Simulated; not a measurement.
# I(V) of Pt(100) / 5.5 Å vacuum / Fe(100), part 2 of 2

Aim: the current through Pt(100) / 5.5 Å vacuum / Fe(100) against voltage, with the density solved under bias.

unnamed code; plane-wave DFT, PBE, PAW files, collinear spin; density and current solved under bias between two reservoirs (Landauer), atoms on ideal sites.

So far: The structure; Current against voltage.

**2. Current against voltage (continued)**

Curves for up to five of the biases; the window between the two Fermi levels is ±V/2. Table of transmission per spin, zone mean, spin up by energy, zero at the mean Fermi level; read off at these points:

| energy (eV) | 0 V | 0.3 V | -0.3 V | 0.6 V | -0.6 V |
| --- | --- | --- | --- | --- | --- |
| -0.50 | - | - | - | 0.0273 | 0.0201 |
| -0.40 | - | 0.0252 | 0.0205 | 0.0338 | 0.0168 |
| -0.36 | - | 0.0256 | 0.0248 | 0.0273 | 0.0166 |
| -0.30 | - | 0.0249 | 0.0225 | 0.0281 | 0.0177 |
| -0.20 | 0.0279 | 0.0243 | 0.0198 | 0.0275 | 0.0182 |
| -0.18 | 0.0282 | 0.0240 | 0.0201 | 0.0270 | 0.0188 |
| -0.10 | 0.0231 | 0.0260 | 0.0205 | 0.0270 | 0.0191 |
| -0.07 | 0.0223 | 0.0306 | 0.0201 | 0.0268 | 0.0193 |
| 0.00 | 0.0237 | 0.0279 | 0.0215 | 0.0255 | 0.0200 |
| 0.10 | 0.0233 | 0.0251 | 0.0221 | 0.0336 | 0.0213 |
| 0.20 | 0.0241 | 0.0248 | 0.0229 | 0.0276 | 0.0213 |
| 0.29 | - | 0.0262 | 0.0236 | 0.0280 | 0.0229 |
| 0.30 | - | 0.0262 | 0.0237 | 0.0280 | 0.0230 |
| 0.40 | - | 0.0269 | 0.0250 | 0.0280 | 0.0243 |
| 0.50 | - | - | - | 0.0282 | 0.0249 |

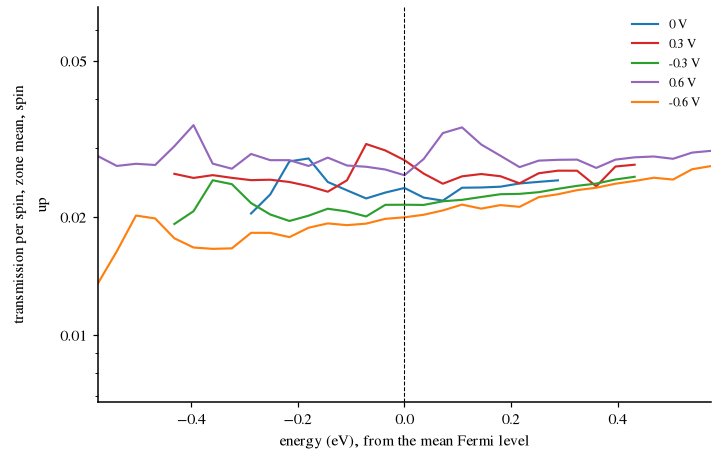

Transmission per spin, zone mean, spin up against energy.

Curves for up to five of the biases; the window between the two Fermi levels is ±V/2. Transmission per spin, zone mean, spin down against energy, zero at the mean Fermi level; read off at these points:

| energy (eV) | 0 V | 0.3 V | -0.3 V | 0.6 V | -0.6 V |
| --- | --- | --- | --- | --- | --- |
| -0.576 | - | - | - | 0.0255 | 0.00404 |
| -0.468 | - | - | - | 0.0323 | 0.00977 |
| -0.360 | - | 0.0162 | 0.0105 | 0.0373 | 0.00649 |
| -0.252 | 0.0177 | 0.0362 | 0.0125 | 0.0185 | 0.00909 |
| -0.144 | 0.0264 | 0.0187 | 0.0162 | 0.0134 | 0.00906 |
| -0.108 | 0.0346 | 0.0199 | 0.0171 | 0.0152 | 0.0110 |
| -0.036 | 0.0241 | 0.0116 | 0.0194 | 0.0240 | 0.0151 |
| 0.000 | 0.0201 | 0.00928 | 0.0279 | 0.0304 | 0.0171 |
| 0.036 | 0.0141 | 0.00705 | 0.0382 | 0.0364 | 0.0193 |
| 0.072 | 0.0178 | 0.0118 | 0.0292 | 0.0360 | 0.0175 |
| 0.144 | 0.0109 | 0.0269 | 0.0195 | 0.0392 | 0.0286 |
| 0.252 | 0.0222 | 0.0399 | 0.0144 | 0.0571 | 0.0247 |
| 0.360 | - | 0.0500 | 0.0186 | 0.0663 | 0.00527 |
| 0.468 | - | - | - | 0.0635 | 0.0146 |
| 0.576 | - | - | - | 0.0567 | 0.0361 |

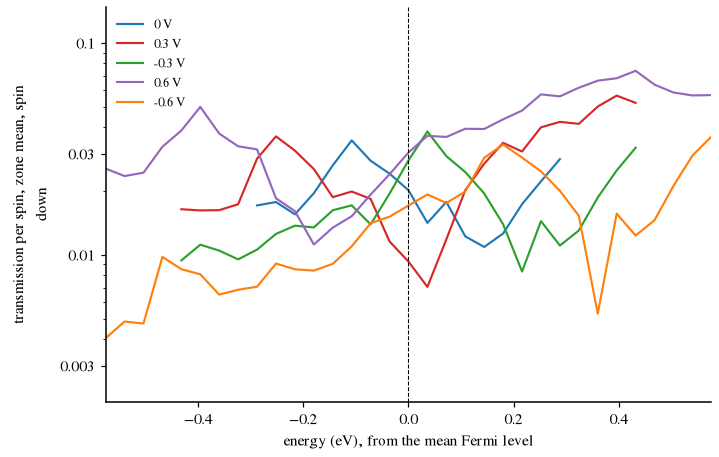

Transmission per spin, zone mean, spin down, plotted against energy.

The open channels of the leads at 0 V, zone mean by energy, zero at the Fermi level:

| energy (eV) | channels left up | channels_left down | channels right up | channels_right down |
| --- | --- | --- | --- | --- |
| -0.288 | 2.34 | 2.34 | 2.10 | 1.32 |
| -0.252 | 2.44 | 2.44 | 2.09 | 1.25 |
| -0.216 | 2.33 | 2.33 | 1.96 | 1.21 |
| -0.180 | 2.42 | 2.42 | 1.85 | 1.08 |
| -0.144 | 2.52 | 2.52 | 1.85 | 1.10 |
| -0.108 | 2.55 | 2.55 | 1.97 | 1.07 |
| -0.072 | 2.30 | 2.30 | 1.97 | 0.988 |
| -0.036 | 2.18 | 2.18 | 1.85 | 0.895 |
| 0.000 | 2.11 | 2.11 | 1.79 | 0.770 |
| 0.036 | 1.75 | 1.75 | 1.61 | 0.707 |
| 0.072 | 1.69 | 1.69 | 1.50 | 0.676 |
| 0.108 | 1.43 | 1.43 | 1.39 | 0.738 |
| 0.144 | 1.35 | 1.35 | 1.29 | 0.754 |
| 0.180 | 1.25 | 1.25 | 1.19 | 0.785 |
| 0.216 | 1.18 | 1.18 | 1.06 | 0.805 |
| 0.252 | 1.18 | 1.18 | 1.03 | 0.789 |
| 0.288 | 1.13 | 1.13 | 0.980 | 0.789 |

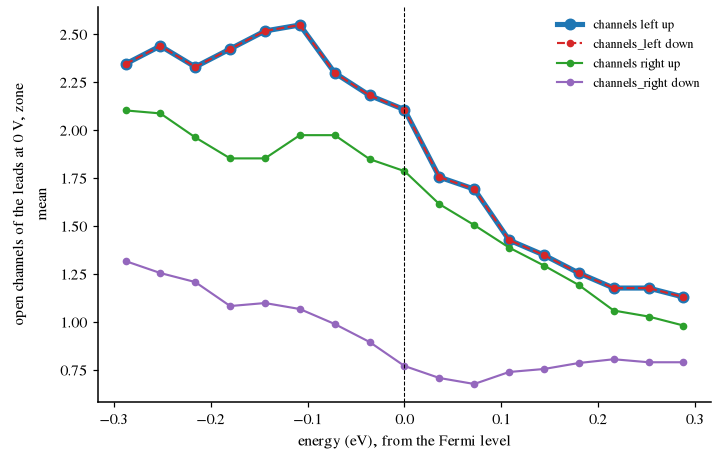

Open channels of the leads at 0 V, zone mean, plotted against energy.

The Hartree potential energy less that at 0 V, planar mean by z:

| z (Å) | 0.3 V (eV) | -0.3 V (eV) | 0.6 V (eV) | -0.6 V (eV) |
| --- | --- | --- | --- | --- |
| 10 | 0.148 | -0.149 | 0.295 | -0.298 |
| 20 | 0.147 | -0.148 | 0.292 | -0.297 |
| 30 | 0.146 | -0.147 | 0.290 | -0.295 |
| 40 | -0.150 | 0.150 | -0.300 | 0.299 |
| 50 | -0.151 | 0.151 | -0.304 | 0.301 |
| 60 | -0.153 | 0.152 | -0.308 | 0.304 |

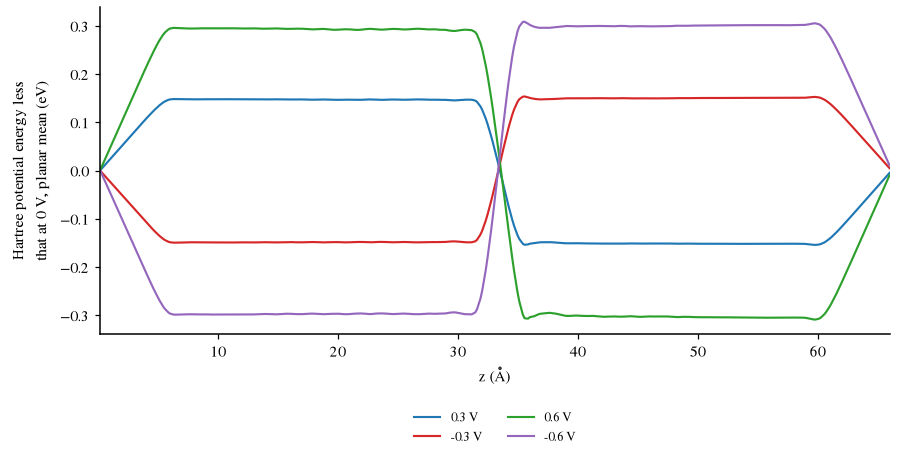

Hartree potential energy less that at 0 V, planar mean, plotted against z.

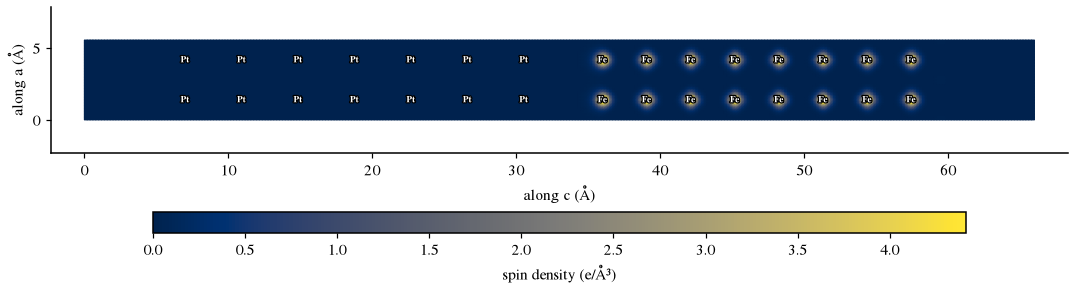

Spin density in the ca plane at fractional y = 0.000, with atoms of Pt and Fe within 0.2 Å of it. The map starts off the cell's origin, so that atoms lie inside it.

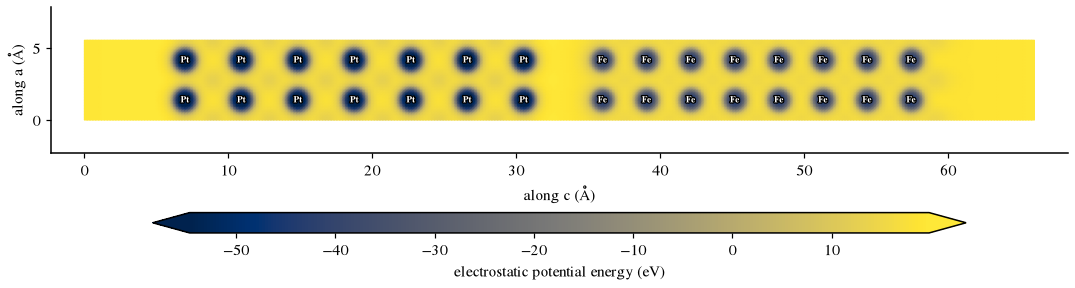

Electrostatic potential energy in the ca plane at fractional y = 0.000, with atoms of Pt and Fe within 0.2 Å of it. With pseudopotentials it is smooth inside the atoms' cores, unlike the true potential. The map starts off the cell's origin, so that atoms lie inside it.

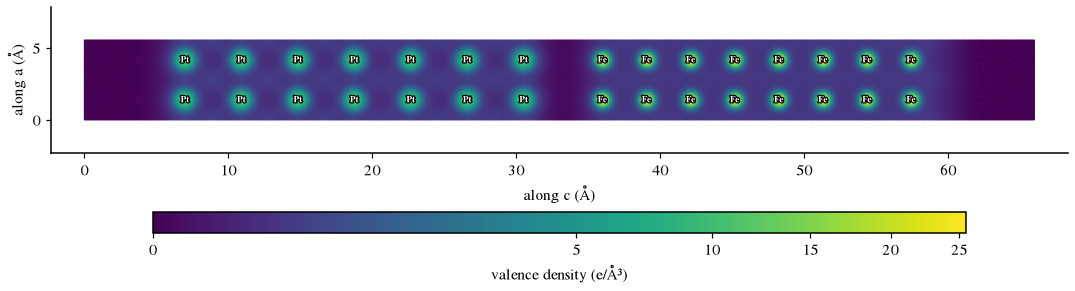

Valence density in the ca plane at fractional y = 0.000, with atoms of Pt and Fe within 0.2 Å of it. It is the smooth field of the valence electrons, not physical close to the nuclei. The map starts off the cell's origin, so that atoms lie inside it. The colour scale is stretched toward low values.

The biased cycles converged, and the potential of a lead differs from one period to the next by at most 37 meV, within some hundredths of an eV as wanted.

By hand: at 0.6 V the transmission averages 0.0299 per spin between −V/2 and V/2, so I ≈ G0 T V = 7.748×10⁻⁵ S × 0.0299 × 0.6 V = 1.4e-6 A, against 1.4e-6 A from the program's sum.

**3. Differences of the sweep**

This step: plane-wave DFT, PBE, PAW files, collinear spin; density and current solved under bias between two reservoirs (Landauer), differences of the sweep.

Table of dI/dV by differences by bias:

| bias (V) | dI/dV by differences (G0 a cell) |
| --- | --- |
| -0.450 | 0.0153 |
| -0.150 | 0.0218 |
| 0.150 | 0.0213 |
| 0.450 | 0.0384 |

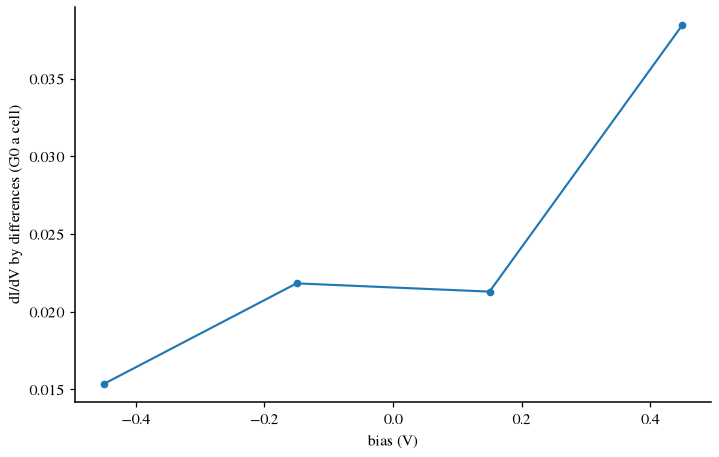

dI/dV by differences against bias.

Rectification, by row:

| \|V\| (V) | I(+V) / \|I(-V)\| |
| --- | --- |
| 0.3 | 0.9757 |
| 0.6 | 1.607 |

**4. Results**

```json
{
 "conductance at 0 V": "2.1e13 S/m²",
 "current density at -0.6 V": "-1.12e13 A/m²",
 "current density at -0.3 V": "-6.60e12 A/m²",
 "current density at 0.3 V": "6.43e12 A/m²",
 "current density at 0.6 V": "1.81e13 A/m²",
 "voltage drop at 0.6 V": "0.595 V"
}
```

What this shows: The junction passes 1.8e13 A/m² at 0.6 V and has a conductance of 2.1e13 S/m² at 0 V. With 0.021 G0 per surface cell the junction is in the tunnelling regime. 99.2 % of the bias falls between the cuts in the two leads at 0.6 V, the rest at the reservoirs. From 0.3 to 0.6 V in size, I/V changes by a factor of 1.4 on the positive branch (superlinear) and 0.85 on the negative one (near linear). On every other k-point the current differs by up to 31 % (at 0.6 V), so the mesh isn't converged. Spin-orbit coupling is left out, which matters for Pt. One magnetic start was tried, and the two spins conduct in parallel without mixing. Fe(100) is compressed by 3.3 % in plane to fit Pt(100), at its own atomic volume.

The run (SCF and current under bias, PBE, spin-polarised, Fe16Pt13, 29 atoms, k-mesh 7×7×1, cutoff 420 eV) took 78 min on 4 threads of Arm Neoverse V1, shared host.

[Logs are printed without paths, hosts, clocks, repeated set-up lines and the standing remarks that a program may print on its own settings, such as how far it seeks lower states.]

[Hosts, paths, dates, database ids (printed as entryN), source tags and the programs' standing remarks are cut or masked in the printed files.]
